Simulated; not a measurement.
# Liquid Li2CO3 at 1100 K (120 atoms): cheaper and dearer calculations compared, part 2 of 3

Aim: see how far forces, energy, pressure and gap of liquid Li2CO3 at 1100 K (120 atoms) move when the settings change, and what each change costs. A setting counts as converged where the r.m.s. difference of forces stays under 1 % of the r.m.s. force.

Kohn-Sham DFT, PBE, PAW (set soft_2), plane waves.

The cell: 20 C, 60 O and 40 Li. The starting topology of bonds comes from the classical model. Only the Γ point is sampled, in a cell whose shortest periodic width is 11 Å.

So far. Step 3 (Support functions low): Forces differ from the reference by 5.8 meV/Å r.m.s., 0.25 % of their size, well within a tolerance of 1 %; the energy by -4.8 meV/atom and the pressure by -0.027 GPa. It took 3.9 min and 13 cycles; the reference's time can't be set against it, since the two runs asked for unlike analyses. Step 4 (Functional PBEsol): Forces differ from the reference by 112 meV/Å r.m.s., 4.9 % of their size; the pressure by -2.0 GPa and the gap by -0.053 eV.

## 5. Support functions medium

With localised support functions most steps grow linearly with size, though the diagonalisation grows faster unless the density matrix is cut; this run measures error and cost at this size. Besides, the program derives a nominal cutoff of 464 eV for this run, against the reference's 420.

This step: Kohn-Sham DFT, PBE, PAW (set soft_2), localised support functions (medium).

input.yaml reads:

```yaml
crystal:
  lattice:
    - [11.10465, 0.0, 0.0]
    - [0.0, 11.10465, 0.0]
    - [0.0, 0.0, 11.10465]
  atoms:
    [... the 120 atom lines of step 2 ...]
kpoints:
  mp_grid: { grid: [1, 1, 1] }
hamiltonian:
  xc: pbe
scf:
  occupations: { method: fixed }
  eigensolver: { kind: { support_functions: { accuracy: medium } } }
  max_iter: 150
output:
  forces: true
  stress: true
  populations: true
  dos:
    method: { smearing: { sigma: 0.08 } }
    de: 0.1
    projected: { site_lists: { C: [C], Li: [Li], O: [O] } }
  eigenvalues: true
```

Launch:

```sh
dft run input.yaml --threads 4 --pin off --max-ram 8192MiB --backend cpu --events-out ev --progress --plain --runs-dir out
```

Numbers of over 12 decimals in the logs are rounded to 6 here.

Output:

```text
[...]
Warning: basis.ecutwfc = 464 eV, auto-derived: no grid that the accuracy of the support functions lays serves the files at the lower one that their records recommend; a deck with other species or settings can derive another value
[...]
Crystal: 120 atoms, lattice volume = 1369.350 Å³
Basis set: ecut = 464 eV, 31103 PW (Γ), exchange–correlation on 180×180×180 points (8 copies of the dense FFT grid, shifted against one another)
Bands: 336, of which v1, the nominal top of the filled ones, is band 280 counted from 1 (279 counted from 0)
Symmetry: 1 space group operations
k-points: 1
[...]
SCF iter   1: F=—  HF=-47291.513915 eV  |F-HF|=—  |Δ(HF+E_count)|=         —  Δρ=9.57e-2  dr2=1.06e2  ethr=1.00e-1
[...]
SCF iter  14: F=—  HF=-47297.736321 eV  |F-HF|=—  |Δ(HF+E_count)|=   1.58e-3  Δρ=1.28e-5  dr2=2.76e-6  ethr=1.64e-9  κ⁻¹=6.9e-5(r=7)
SCF iter  15: F=-47297.736933 eV  HF=-47297.736933 eV  |F-HF|=9.71e-8  |Δ(HF+E_count)|=   6.12e-4  Δρ=6.28e-6  dr2=9.18e-7  ethr=4.93e-10
SCF 1 converged in 15 iterations: F = -47297.748756 eV  dr2 = 9.18e-7
[...]
SCF converged after 15 iterations
[...]
Free energy (F): -47297.748756 eV
[...]
Internal energy: -47297.748756 eV  (E = F + TS)
E sigma→0 (E₀):  -47297.748756 eV
Fermi energy:    2.534101 eV
[...]
Σ components = -47297.748756   (vs F -47297.748756, Δ=0.00e0)
--- Forces (eV/Å), atoms counted from 1 ---
  atom   1  C      0.08068690     0.37730765    -1.20205934
  atom   2  O      4.96950813     0.60660404    -3.54232776
  atom   3  O     -4.96761179     2.24839186     2.89175555
  atom   4  O      0.12148049    -2.31001313     0.99118223
[...]
atom 120  Li    -0.46394673    -0.74521949    -0.68893282
  max |Σ_I F_I| component: 2.70e-3 eV/Å
--- Stress (GPa, compression-positive) ---
        5.542670      -1.482033      -0.685576
       -1.482035       9.074866      -0.483963
       -0.685574      -0.483965       7.056033
  P = ⅓ Tr σ = 7.2245 GPa (72.245 kbar)
--- Band table (eV) ---
[...]
--- Löwdin populations: 120 sites ---
  site symbol       q [e]
     0      C      3.3826
     1      O      6.6893
     2      O      6.6523
[...]
119     Li      2.2245
  spilling = 0.010239 (of n_electrons = 560.000000)
[...]
```

Run time: 6.7 min. Hardware: 4 threads of Arm Neoverse V1, shared host; peak memory 4.5 GiB.

Keys that differ from the reference: support_functions.accuracy = "medium" and scf.max_iter = 150.

Forces differ from the reference by 5.7 meV/Å r.m.s., 0.25 % of their size, well within a tolerance of 1 %; the energy by -4.8 meV/atom and the pressure by -0.036 GPa. It took 6.7 min and 15 cycles; the reference's time can't be set against it, since the two runs asked for unlike analyses.

## 6. Functional HSE06

HSE06 mixes in a quarter of exact exchange at short range, which counters self-interaction, at a higher cost.

This step: Kohn-Sham DFT, HSE06, PAW (set soft_2), plane waves.

input.yaml, the sections that differ from step 5:

```yaml
hamiltonian:
  xc: hse06
scf:
  occupations: { method: fixed }
output:
  forces: true
  stress: true
  populations: true
  dos:
    method: { smearing: { sigma: 0.15 } }
    de: 0.1
    projected: { site_lists: { C: [C], Li: [Li], O: [O] } }
  eigenvalues: true
# crystal, kpoints: as in step 5
```

Output:

```text
Warning: output.stress: scf.convergence.dr2_threshold = 1e-7 eV (the SCF's general default) is looser than the 1.6e-9 eV advised for a printed stress (1e-10 eV for each atom of the cell: 120, of which 16 are counted). What an SCF threshold leaves in a stress goes as its square root, and in the free energy as the threshold itself, and one threshold admits the most on a small cell: [...]
Warning: output.stress: scf.exx.energy_threshold = 1e-6 eV is looser than the 1.6e-7 eV advised for a stress under a hybrid functional (1e-8 eV for each atom of the cell: 120, of which 16 are counted). Every SCF of the exchange loop can meet its threshold on dr2 while the loop round them stops early: [...]
exact exchange: scf.exx.singularity resolves to wigner_seitz, which cuts the screened interaction at the faces of the exchange supercell's Wigner-Seitz cell, so that each pair interacts once, at the shortest of its separations (the periodic images that this leaves out come, [...]
[...]
davidson cushion auto → on  (no smearing: the cushion is to keep the highest requested band from converging to the state above it; pin scf.eigensolver.cushion to override)
Crystal: 120 atoms, lattice volume = 1369.350 Å³
Basis set: ecut = 420 eV, 26865 PW (Γ), exchange–correlation on 150×150×150 points (8 copies of the dense FFT grid, shifted against one another)
Bands: 400, of which v1, the nominal top of the filled ones, is band 280 counted from 1 (279 counted from 0)
Symmetry: 1 space group operations
[...]
k-points: 1
[...]
SCF iter   1: F=—  HF=-47297.223761 eV  |F-HF|=—  |Δ(HF+E_count)|=         —  Δρ=3.03e-3  dr2=1.70e-1  ethr=1.77e-3  ⟨swp⟩=11.0  Hψ=2219  notcnv=0
[...]
iter 5 solved again at ethr=2.12e-8 eV; its pass at ethr=3.86e-7 eV (dr2=1.19e-4 eV) is discarded
SCF iter   5: F=-47297.245812 eV  HF=-47297.245628 eV  |F-HF|=1.84e-4  |Δ(HF+E_count)|=   1.09e-3  Δρ=1.28e-4  dr2=1.22e-4  ethr=2.12e-8  ⟨swp⟩=4.0  Hψ=2039  notcnv=0
SCF 1 stopped early in 5 iterations: F = -47297.245812 eV  dr2 = 1.22e-4
[...]
Exchange kernel: α = 0.2500, screened, ω = 0.2079 Å⁻¹, Wigner–Seitz truncation, v(0) = 951.8713 eV·Å³, q-mesh 1×1×1, nearest image of the exchange supercell L = 11.10 Å, pair-density grid 54×54×54, without the augmentation charges, whose exchange is taken in its separable form (sized by the pseudopotential files, [...]
Frozen-core exchange: fock
SCF iter   1: F=—  HF=-47288.732210 eV  |F-HF|=—  |Δ(HF+E_count)|=         —  Δρ=9.05e-3  dr2=9.11e-1  ethr=2.17e-7  ⟨swp⟩=11.0  Hψ=2571  notcnv=0
[...]
SCF iter   6: F=—  HF=-47288.629579 eV  |F-HF|=—  |Δ(HF+E_count)|=   8.34e-4  Δρ=2.91e-4  dr2=1.38e-3  ethr=2.17e-7  ⟨swp⟩=4.0  Hψ=1339  notcnv=0
SCF iter   7: F=-47288.629252 eV  HF=-47288.629261 eV  |F-HF|=8.64e-6  |Δ(HF+E_count)|=   3.18e-4  Δρ=4.36e-5  dr2=2.04e-5  ethr=2.03e-7  ⟨swp⟩=4.0  Hψ=956  notcnv=0
SCF 2 stopped early in 7 iterations: F = -47288.629252 eV  dr2 = 2.04e-5
  Residual-converged pass: ⟨swp⟩=4.0  Hψ=1216  notcnv=0  max |occ|·‖R‖ = 4.6e-6 eV (tolerance 6.7e-6 eV)  dr2=1.91e-5  dr2_onsite=8.41e-7  max |Δocc| = 0.0e0
hybrid outer 1: dexx = +2.258e-1 eV, tail = 2.36e-4 eV
[...]
Frozen-core exchange: fock
SCF iter   1: F=—  HF=-47288.627891 eV  |F-HF|=—  |Δ(HF+E_count)|=         —  Δρ=4.90e-5  dr2=1.81e-5  ethr=2.10e-7  ⟨swp⟩=8.0  Hψ=1070  notcnv=0
[...]
SCF iter   5: F=—  HF=-47288.627892 eV  |F-HF|=—  |Δ(HF+E_count)|=   5.00e-8  Δρ=1.34e-6  dr2=1.44e-8  ethr=7.37e-12  ⟨swp⟩=14.0  Hψ=1426  notcnv=0  defer=1
SCF iter   6: F=-47288.627892 eV  HF=-47288.627892 eV  |F-HF|=2.69e-10  |Δ(HF+E_count)|=   3.72e-9  Δρ=3.11e-7  dr2=1.25e-9  ethr=9.29e-12 (applied; sched 2.36e-12)  ⟨swp⟩=3.0  Hψ=885  notcnv=0
SCF 3 converged in 6 iterations: F = -47288.627892 eV  dr2 = 1.25e-9
[...]
hybrid outer 2: dexx = +4.425e-6 eV, tail = 3.61e-8 eV, Δε = 9.10e-4 eV (about 1.16e-5 eV left of the loop's levels), ΔF = 1.10e-2 eV/Å (tail 6.75e-4)
The result ahead of the solve for the band table, with the exchange loop's own table, told since no file at a place of the run's own has it by now; the run can take it back:
hybrid SCF converged: 2 outer / 13 inner (+5 warm-up), last move |dexx| = 4.43e-6 eV, tail = 3.61e-8 eV
[...]
Free energy (F): -47288.627892 eV
Frozen-core exchange: fock
[...]
Internal energy: -47288.627892 eV  (E = F + TS)
E sigma→0 (E₀):  -47288.627892 eV
Fermi energy:    1.219810 eV
[...]
Σ components = -47288.627892   (vs F -47288.627892, Δ=-7.28e-12)
--- Forces (eV/Å), atoms counted from 1 ---
  atom   1  C      0.00582443     0.46701116    -1.39450958
  atom   2  O      4.44731942     0.15120786    -2.97961821
  atom   3  O     -4.33183430     1.58645428     2.63590195
  atom   4  O      0.11459008    -1.23341030     0.75326231
[...]
atom 120  Li    -0.44653633    -0.72743039    -0.68682874
  max |Σ_I F_I| component: 4.58e-4 eV/Å
--- Stress (GPa, compression-positive) ---
        1.716310      -1.215888      -0.912014
       -1.215889       5.065761      -0.717513
       -0.912014      -0.717517       3.419450
  P = ⅓ Tr σ = 3.4005 GPa (34.005 kbar)
--- Band table (eV) ---
[...]
Free energy (F): -47288.627892 eV
Frozen-core exchange: fock
[...]
Internal energy: -47288.627892 eV  (E = F + TS)
E sigma→0 (E₀):  -47288.627892 eV
Fermi energy:    1.219797 eV
[...]
Σ components = -47288.627892   (vs F -47288.627892, Δ=-7.28e-12)
--- Forces (eV/Å), atoms counted from 1 ---
  atom   1  C      0.00582443     0.46701116    -1.39450958
  atom   2  O      4.44731942     0.15120786    -2.97961821
  atom   3  O     -4.33183430     1.58645428     2.63590195
  atom   4  O      0.11459008    -1.23341030     0.75326231
[...]
atom 120  Li    -0.44653633    -0.72743039    -0.68682874
  max |Σ_I F_I| component: 4.58e-4 eV/Å
--- Stress (GPa, compression-positive) ---
        1.716310      -1.215888      -0.912014
       -1.215889       5.065761      -0.717513
       -0.912014      -0.717517       3.419450
  P = ⅓ Tr σ = 3.4005 GPa (34.005 kbar)
--- Band table (eV) ---
[...]
--- Löwdin populations: 120 sites ---
  site symbol       q [e]
     0      C      3.3283
     1      O      6.7182
     2      O      6.6802
[...]
119     Li      2.2100
  spilling = 0.010121 (of n_electrons = 560.000000)
```

Elapsed: 9.4 min, on 4 threads; peak memory 4.5 GiB.

The program notes that the exchange threshold is loose for the stress and the SCF threshold is loose for the stress.

Forces differ from the reference by 421 meV/Å r.m.s., 19 % of their size; the pressure by -3.9 GPa and the gap by +1.8 eV. It took 9.4 min and 18 cycles; the reference's time can't be set against it, since the two runs asked for unlike analyses.

Read from the output:

```yaml
free_energy: -47288.6279 eV
free_energy_per_atom: -394.0719 eV/atom
scf_cycles: 18
pressure: 3.401 GPa
r_m_s_force_component: 2.128 eV/Å
longest_force: 9.469 eV/Å
fermi_energy: 1.22 eV
spacing_of_highest_filled_and_lowest_empty_level: 4.702 eV
spilling_of_the_projection: 0.01012
```

Length of the force by element and coordination:

```csv
element,coordination,atoms,mean length of the force (eV/Å),spread,least,most
C,all,20,4.87,2.07,1.12,9.47
Li,all,40,0.650,0.248,0.119,1.26
Li,2,1,0.39,0,0.39,0.39
Li,3,5,0.598,0.23,0.291,1.00
Li,4,15,0.609,0.197,0.315,1.03
Li,5,16,0.707,0.234,0.440,1.26
Li,6,3,0.731,0.433,0.119,1.05
O,all,60,3.59,2.16,0.556,9.11
O,2,2,1.75,0.947,0.808,2.70
O,3,15,3.49,2.19,1.08,8.94
O,4,30,3.47,1.93,0.981,8.57
O,5,12,4.39,2.55,0.556,9.11
O,6,1,2.52,0,2.52,2.52
```

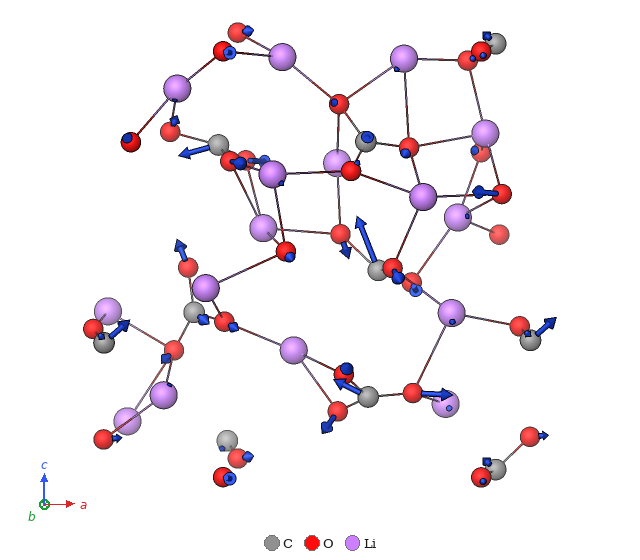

Forces as arrows; the longest in the cell is 9.47 eV/Å. Drawn is a slice 4 Å thick, seen along the normal of the ac plane. Bonds to atoms that aren't drawn are left out.

Löwdin charges by element and coordination (they lack the spilled electrons, 0.047 e an atom on average):

```csv
element,coordination,atoms,mean charge (e),spread,least,most
C,all,20,0.698,0.0277,0.652,0.758
Li,all,40,0.791,0.0179,0.757,0.841
Li,2,1,0.816,0,0.816,0.816
Li,3,5,0.810,0.0194,0.787,0.841
Li,4,15,0.787,0.0082,0.774,0.802
Li,5,16,0.790,0.0197,0.757,0.835
Li,6,3,0.783,0.0169,0.766,0.807
O,all,60,-0.666,0.0409,-0.743,-0.563
O,2,2,-0.655,0.0486,-0.704,-0.607
O,3,15,-0.660,0.0449,-0.719,-0.563
O,4,30,-0.665,0.0353,-0.743,-0.595
O,5,12,-0.671,0.0435,-0.733,-0.603
O,6,1,-0.730,0,-0.730,-0.730
```

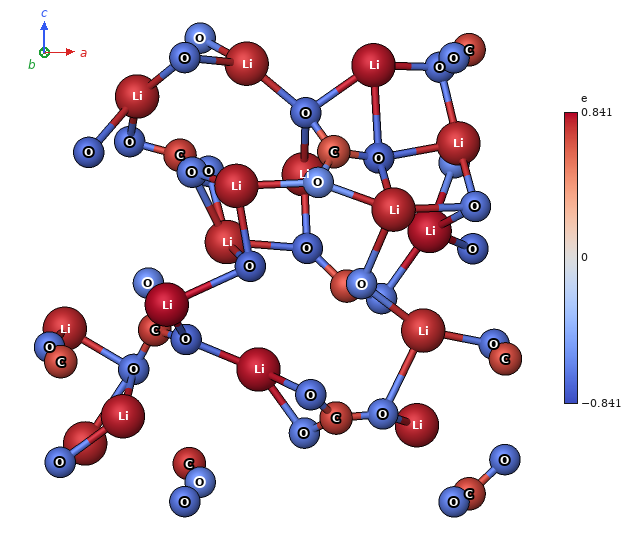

Atoms coloured by Löwdin charge. Drawn is a slice 4 Å thick, seen along the normal of the ac plane. Bonds to atoms that aren't drawn are left out.

Density of states as counts of states in windows of 1 eV (from the Fermi level), total and the larger projections:

```csv
from (eV),to (eV),total,O p,C p,O s
-10,-9,15.5,8.9,0.2,3.9
-9,-8,29.1,16.9,2.0,6.6
-8,-7,66.8,43.6,13.6,7.3
-7,-6,48.6,31.5,10.6,5.2
-6,-5,0.0,0.0,0.0,0.0
-5,-4,1.8,1.7,0.0,0.0
-4,-3,50.5,47.8,0.2,0.2
-3,-2,81.1,78.1,0.3,0.3
-2,-1,37.3,36.4,0.1,0.1
-1,0,27.9,27.4,0.0,0.1
0,1,1.4,1.4,0.0,0.0
1,4,0.0,0.0,0.0,0.0
4,5,2.8,0.5,0.5,0.3
```

With fixed occupations the program's Fermi level is the highest filled level; weight inside the gap is the broadening of levels at its edges.

Between -26 and -10 eV lie 120 more states.

The stored curve holds about 480 of the 560 electrons; the rest, give or take the few that broadening carries across the Fermi level, lie in deeper levels below its range.

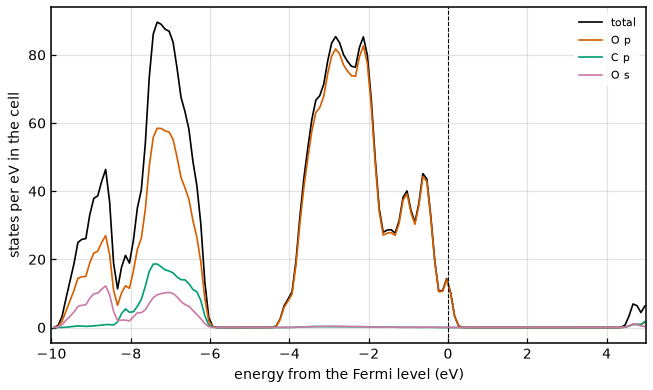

Total and projected density of states, with the broadening of the input.

The levels nearest the highest filled one (over half full), pooled over k-points and spins:

```csv
level less the highest filled one (eV),occupation
-0.503,2
-0.484,2
-0.414,2
-0.323,2
-0.0485,2
0,2
4.70,0
5.04,0
5.26,0
5.47,0
5.66,0
5.81,0
```

## 7. Accuracy high

The program's preset is set to high. The cutoff stays at 420 eV, so this doesn't test the plane-wave basis.

This step: Kohn-Sham DFT, PBE, PAW (set soft_2), plane waves.

Edit input.yaml of step 6 so:

```diff
@@ -10,3 +10,3 @@
 hamiltonian:
-  xc: hse06
+  xc: pbe
 scf:
@@ -22 +22,2 @@
   eigenvalues: true
+accuracy: high
```

Output:

```text
[...]
Crystal: 120 atoms, lattice volume = 1369.350 Å³
Basis set: ecut = 420 eV, 26865 PW (Γ), exchange–correlation on 180×180×180 points (8 copies of the dense FFT grid, shifted against one another)
Bands: 400, of which v1, the nominal top of the filled ones, is band 280 counted from 1 (279 counted from 0)
Symmetry: 1 space group operations
[...]
k-points: 1
[...]
SCF iter   1: F=—  HF=-47297.188202 eV  |F-HF|=—  |Δ(HF+E_count)|=         —  Δρ=3.06e-3  dr2=1.75e-1  ethr=1.77e-3  ⟨swp⟩=5.0  Hψ=1349  notcnv=0  defer=118
[...]
SCF iter  11: F=—  HF=-47297.172713 eV  |F-HF|=—  |Δ(HF+E_count)|=   1.31e-8  Δρ=5.01e-7  dr2=3.45e-9  ethr=6.88e-12  ⟨swp⟩=2.0  Hψ=522  notcnv=0
SCF iter  12: F=-47297.172713 eV  HF=-47297.172713 eV  |F-HF|=8.00e-11  |Δ(HF+E_count)|=   5.02e-9  Δρ=2.87e-7  dr2=9.98e-10  ethr=1.00e-12  ⟨swp⟩=4.0  Hψ=1143  notcnv=0
SCF 1 converged in 12 iterations: F = -47297.172713 eV  dr2 = 9.98e-10
[...]
SCF converged after 12 iterations
Free energy (F): -47297.172713 eV
[...]
Internal energy: -47297.172713 eV  (E = F + TS)
E sigma→0 (E₀):  -47297.172713 eV
Fermi energy:    2.535097 eV
[...]
Σ components = -47297.172713   (vs F -47297.172713, Δ=0.00e0)
--- Forces (eV/Å), atoms counted from 1 ---
  atom   1  C      0.08227861     0.37715223    -1.20146730
  atom   2  O      4.97771895     0.61210986    -3.54999486
  atom   3  O     -4.97801542     2.25753696     2.89623748
  atom   4  O      0.12154594    -2.32373241     0.99457002
[...]
atom 120  Li    -0.46424225    -0.74548653    -0.68877735
  max |Σ_I F_I| component: 1.42e-5 eV/Å
--- Stress (GPa, compression-positive) ---
        5.575935      -1.485039      -0.683263
       -1.485040       9.113333      -0.483423
       -0.683262      -0.483425       7.093442
  P = ⅓ Tr σ = 7.2609 GPa (72.609 kbar)
--- Band table (eV) ---
[...]
--- Löwdin populations: 120 sites ---
  site symbol       q [e]
     0      C      3.3824
     1      O      6.6896
     2      O      6.6526
[...]
119     Li      2.2244
  spilling = 0.010216 (of n_electrons = 560.000000)
```

Run time: 32 s. Hardware: 4 threads; peak memory 2 GiB; 2.1 min of CPU time.

Forces differ from the reference by 0.012 meV/Å r.m.s., 5.0e-4 % of their size, well within a tolerance of 1 %.

## 8. Cutoff 250 eV

A lower cutoff means fewer plane waves; the question is what that does to the forces. It goes from 420 to 250 eV.

input.yaml, the sections that differ from step 7:

```yaml
output:
  forces: true
  stress: true
  populations: intrinsic
  dos:
    method: { smearing: { sigma: 0.08 } }
    de: 0.1
    projected: { site_lists: { C: [C], Li: [Li], O: [O] } }
  eigenvalues: true
basis:
  ecutwfc: "250 eV"
# crystal, kpoints, hamiltonian, scf: as in step 7
# accuracy: removed
```

Output:

```text
Warning: basis.ecutwfc = 250 eV is below the records' recommended 420 eV, and the density's cutoff is lower with it unless basis.ecutrho_ratio is high enough to keep the records' density cutoff: compare with a run at a higher cutoff
[...]
Crystal: 120 atoms, lattice volume = 1369.350 Å³
Basis set: ecut = 250 eV, 12197 PW (Γ), exchange–correlation on 120×120×120 points (8 copies of the dense FFT grid, shifted against one another)
Bands: 400, of which v1, the nominal top of the filled ones, is band 280 counted from 1 (279 counted from 0)
Symmetry: 1 space group operations
[...]
k-points: 1
[...]
SCF iter   1: F=—  HF=-47166.702824 eV  |F-HF|=—  |Δ(HF+E_count)|=         —  Δρ=5.14e-2  dr2=1.07e1  ethr=1.77e-3  ⟨swp⟩=5.0  Hψ=1321  notcnv=0  defer=118
[...]
SCF iter  11: F=-47164.086481 eV  HF=-47164.086481 eV  |F-HF|=3.39e-8  |Δ(HF+E_count)|=   5.59e-7  Δρ=2.54e-6  dr2=8.07e-8  ethr=1.79e-11  ⟨swp⟩=17.0  Hψ=2565  notcnv=0
SCF 1 converged in 11 iterations: F = -47164.086481 eV  dr2 = 8.07e-8
[...]
SCF converged after 11 iterations
Free energy (F): -47164.086481 eV
[...]
Internal energy: -47164.086481 eV  (E = F + TS)
E sigma→0 (E₀):  -47164.086481 eV
Fermi energy:    2.533368 eV
[...]
--- Forces (eV/Å), atoms counted from 1 ---
  atom   1  C      0.01457065     0.18522243    -1.02153588
  atom   2  O      4.88753039     0.55411238    -3.59140266
  atom   3  O     -4.77786517     2.19557024     2.83843349
  atom   4  O      0.11306606    -1.96039058     0.88419468
  atom   5  C      3.50312013    -1.60306445     1.14638993
  atom   6  O     -1.68703473     1.60215491    -1.10414082
  atom   7  O     -0.88752908     0.33455510     0.16443199
  atom   8  O     -0.92398250     0.35378995    -0.18128183
  atom   9  C     -3.12479003     1.19007752     7.29675201
  atom  10  O      1.90164529     4.19564800    -2.28108766
  atom  11  O      0.87833691    -5.91787493    -1.43731744
  atom  12  O      0.10077521     0.48414841    -2.13907518
  atom  13  C      1.44873810    -1.97848929    -0.94487003
  atom  14  O     -1.80367735     1.88879751    -2.32794315
[...]
atom 119  Li    -0.95515479    -0.06143324    -0.30350244
  atom 120  Li    -0.39110127    -0.77134278    -0.66549608
  max |Σ_I F_I| component: 9.72e-4 eV/Å
--- Stress (GPa, compression-positive) ---
        5.658109      -1.514470      -0.569502
       -1.514471       8.958866      -0.277640
       -0.569500      -0.277642       6.852572
  P = ⅓ Tr σ = 7.1565 GPa (71.565 kbar)
--- Band table (eV) ---
[...]
--- intrinsic populations: 120 sites ---
  site symbol       q [e]
     0      C      3.3886
     1      O      6.7944
     2      O      6.7564
[...]
119     Li      2.2173
  spilling = -0.000000 (of n_electrons = 560.000000)
```

The job ended after 16 s (4 threads; peak memory 1 GiB).

The program notes that the cutoff lies under the one recommended for these potentials.

Forces differ from the reference by 247 meV/Å r.m.s., 11 % of their size, far over a tolerance of 1 %; the energy by +1109 meV/atom, the pressure by -0.10 GPa and the gap by -0.036 eV. The setting is coarser than the default on purpose.

(Part 2 of 3 ends here.)

[Logs are printed without paths, hosts, clocks, repeated set-up lines and the standing remarks that a program may print on its own settings, such as how far it seeks lower states.]

[Hosts, paths, dates, database ids (printed as entryN), source tags and the programs' standing remarks are cut or masked in the printed files.]
